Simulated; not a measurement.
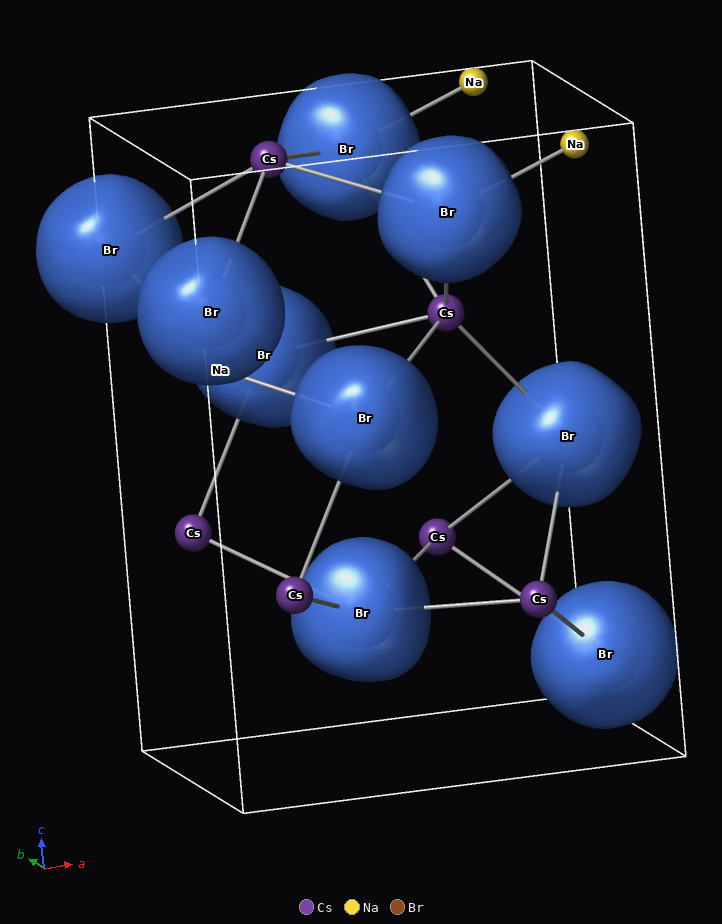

Figure. Cs2NaBr3. Isosurface of the ELF at 0.75 (blue), seen at an oblique angle. Only the valence region is drawn (cores and ρ < 0.01 e/Å³ removed). Sticks mark near contacts.

Space group Pm (the run itself found P1); a cell that goes back to a database of computed crystals (as listed there, or changed since), not necessarily the ambient phase; started from the Ce2CuGe3-187 prototype, which need not be the ambient phase; changed on purpose from its base cell (shaken).

Computed with DFT, PBEsol, plane waves, PAW.

> What do the ELF domains correspond to?

At this value the surface marks out six regions wrapped around Br (the valence shell of each), counted in one cell of 12 atoms. Regions shared between cells count once. Along the contacts the grid gives the following. Na–Br (2.74 Å): the ELF is about 0.55 at the midpoint; a largely ionic contact. Cs–Br (3.42 Å): the ELF is about 0.10 at the midpoint; a largely ionic contact.

Time and hardware: the PBEsol relaxation behind this (12 atoms in its input) took 82 s of wall time on one NVIDIA H100 GPU, with 2 threads of AMD EPYC 7R13 (Zen 3). The host was shared, so the time is rough. The program was a development build.
